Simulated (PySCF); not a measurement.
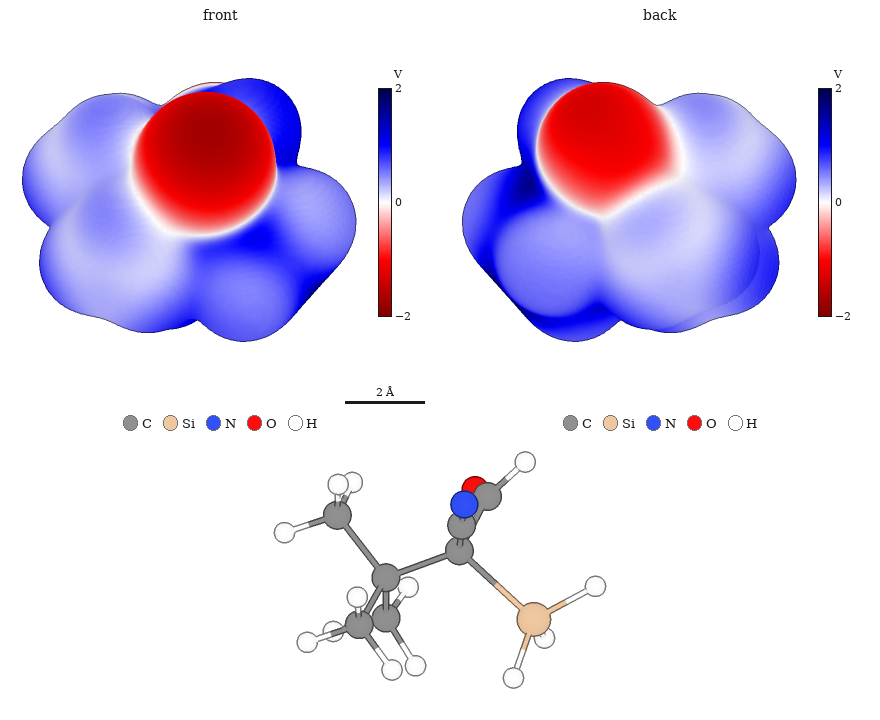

Figure. C$_{7}$H$_{13}$NOSi (SMILES CC(C)(C)[C@]([SiH3])(C#N)C=O). The molecular electrostatic potential painted on the density surface at 0.002 e/bohr³, seen from the front and from behind; the colour scale runs from red (negative) to blue (positive). The bare structure is drawn below in the same view.

Geometry: GFN2-xTB.

The calculation used PBE0/pcSseg-1, SCF density, gas phase, non-relativistic (PySCF 2.14.0).

Input

```
{"job": {"kind": "nmr", "xc": "PBE0", "basis": "pcSseg-1"}, "charge": 0, "multiplicity": 1}
C     -0.754682    -1.439465    -0.753236
C     -0.707024    -0.047263    -0.126203
C     -1.411103     0.955601    -1.049332
C     -1.440956    -0.075769     1.217532
C      0.758606     0.424451     0.078681
Si     1.948053    -0.848442     0.973666
C      0.802943     1.597934     0.899540
N      0.855677     2.538586     1.550518
C      1.533195     0.687889    -1.168795
O      1.395588     0.140106    -2.229745
H     -0.362434    -2.188009    -0.065963
H     -1.785688    -1.699767    -0.984374
H     -0.180478    -1.467014    -1.674655
H     -0.962151     0.953595    -2.039616
H     -1.349933     1.963703    -0.641394
H     -2.461731     0.693208    -1.153581
H     -1.446159     0.908306     1.681429
H     -2.472972    -0.384055     1.063785
H     -0.978658    -0.778984     1.906609
H      1.311169    -1.240254     2.226286
H      3.194459    -0.136696     1.247519
H      2.175656    -1.972106     0.074192
H      2.333870     1.441427    -1.022786
```

Command:

```sh
OMP_NUM_THREADS=1 python probes_run.py task.json out
```

### Where is the surface potential most negative and most positive?

The most negative region (about −1.7 V, or −39 kcal/mol for a unit charge) lies over N8, the most positive (about +1.7 V, or +39 kcal/mol for a unit charge) over Si6. N8 is a likely acceptor of a hydrogen bond.

Time and hardware: the PBE0/pcSseg-1 NMR shielding run behind this (23 atoms in its input) needed 2.1 min of wall time on one thread of Arm Neoverse V1, with a peak memory of 1.1 GiB. The host was shared with other jobs, which can slow a run.
